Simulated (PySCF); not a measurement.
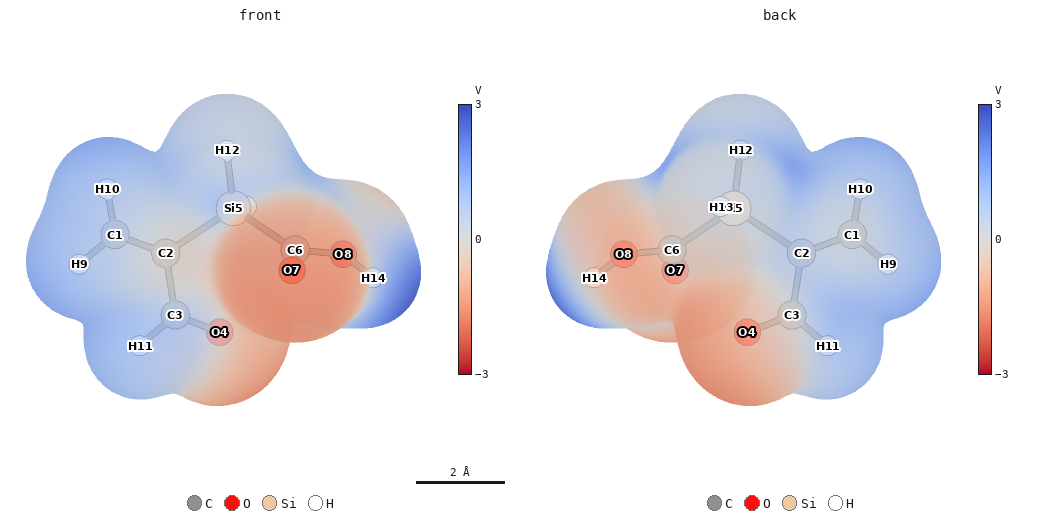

The picture shows: C4H6O3Si (SMILES C=C(C=O)[SiH2]C(=O)O). The electrostatic potential painted on the density surface at 0.002 e/bohr³, seen from the front and from behind; the colour scale runs from red (negative) to blue (positive).

Geometry: GFN2-xTB.

Theory: PySCF 2.14.0, CAM-B3LYP/def2-SVPD, SCF density, gas phase.

Input

```
{"job": {"kind": "uv", "xc": "CAM-B3LYP", "basis": "def2-SVPD", "nstates": 8, "ntriplets": 3}, "charge": 0, "multiplicity": 1}
C      2.293245    -0.326176     0.503322
C      1.130112     0.055632    -0.021038
C      0.840071     1.466958    -0.268393
O     -0.176940     1.822088    -0.812501
Si    -0.343141    -1.035243    -0.511942
C     -1.834494    -0.210176     0.369522
O     -1.829312     0.213598     1.498288
O     -2.910845    -0.138240    -0.414748
H      3.061425     0.387141     0.767343
H      2.520737    -1.363346     0.682337
H      1.600340     2.197067     0.066552
H     -0.131421    -2.376567     0.039287
H     -0.585389    -1.030774    -1.949759
H     -3.635067     0.337564     0.029566
```

Run with:

```sh
OMP_NUM_THREADS=1 python probes_run.py task.json out
```

> Describe the electrostatic potential map.

The most negative region (about −1.7 V, or −39 kcal/mol for a unit charge) lies over O7, the most positive (about +2.5 V, or +58 kcal/mol for a unit charge) over H14. O7 is a likely acceptor of a hydrogen bond.

Timing: the TDDFT CAM-B3LYP/def2-SVPD run behind this (14 atoms in its input) needed 2.8 min on one thread of Intel Xeon at 2.5 GHz, with a peak memory of 1 GiB. The host was shared, so the time is rough.
